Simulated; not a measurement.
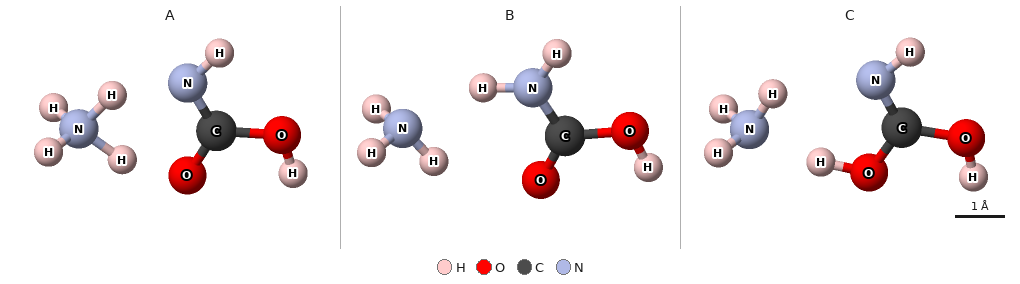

Three geometries of CH6N2O2: a saddle point and the two minima that it joins, in shuffled order. A ball-and-stick model, seen at a tilt. Sticks join atoms that are closer than about 1.2 times the sum of their covalent radii (a little more with hydrogen).

Stationary points at PBE0-D4/def2-TZVP, single-point energies with CCSD(T)/CBS, PBE0-D4, RPA@PBE, PBE-D4 (def2-TZVPP where no basis is named). The energies are electronic, without zero-point or thermal terms, and both ends are the minima reached downhill from the saddle, with any fragments still in contact. CCSD(T)/CBS stands for a frozen-core estimate: MP2 correlation extrapolated from def2-TZVPP and def2-QZVPP, CCSD(T) minus MP2 from the smaller set.

Q: Which frame is the transition state, what reaction does it lead through, and what barrier is to be expected?

A: Frame A is the saddle point. From C over the saddle to B, bonds form: H–N (1.65 → 1.15 → 1.02 Å), H–N (2.17 → 1.60 → 1.02 Å). Bonds break: H–O (1.02 → 1.39 → 2.24 Å), H–N (1.02 → 1.10 → 1.98 Å). The saddle has one imaginary mode, 547i cm⁻¹. With CCSD(T)/CBS the barrier is 8.7 kcal/mol from C and 22.7 kcal/mol from B, and B lies 14.1 kcal/mol below C.

| level | barrier from C (kcal/mol) | barrier from B (kcal/mol) | B less C (kcal/mol) |
| --- | --- | --- | --- |
| CCSD(T)/CBS | 8.7 | 22.7 | −14.1 |
| PBE0-D4 | 6.0 | 20.3 | −14.3 |
| RPA@PBE | 9.3 | 22.9 | −13.6 |
| PBE-D4 | 4.0 | 17.6 | −13.6 |

Against CCSD(T)/CBS, RPA@PBE comes closest on the barrier from C (+0.6 kcal/mol) and PBE-D4 misses most (−4.7 kcal/mol).

Run times: 12 of the runs behind this (inputs of 11 atoms) took 1.9 s to 2.2 min of wall time each (median 4.7 s), on 4 threads of Arm Neoverse V1. Among them: PBE-D4/def2-TZVPP (3 runs), 1.9 to 2.8 s each; PBE0-D4/def2-TZVPP (3 runs), 2.8 to 3.4 s each; PBE0-D4/def2-TZVP vibrational analysis (3 runs), 2.1 to 2.2 min each. Each time covers all that its run computed. The hosts were shared, so the times are rough. The program was a development build.
